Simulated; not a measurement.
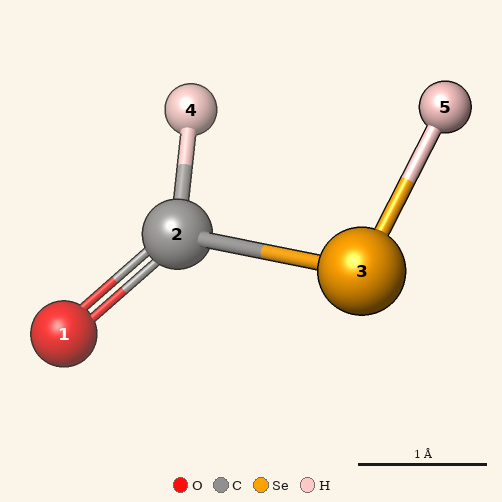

Orthographic view. Distant atoms are faded towards the background colour. The geometry was computed by an optimisation with PBE-D4/def2-SVP. No frequency run is at hand to confirm it as a minimum.

Write a Z-matrix (Å, degrees) in the order of the atom numbers, with these reference atoms: 2 to 1; 3 to 2, 1; 4 to 2, 1, 3; 5 to 3, 2, 4.

```
O  
C    1   1.203
Se   2   1.958   1   123.4
H    2   1.126   1   124.6   3   180.0
H    3   1.486   2    93.2   4     0.0
```

Timing: the run behind this (5 atoms in its input) took 17 s (wall time) on 2 threads of Arm Neoverse N1. The host was shared with other jobs. The program was a development build.
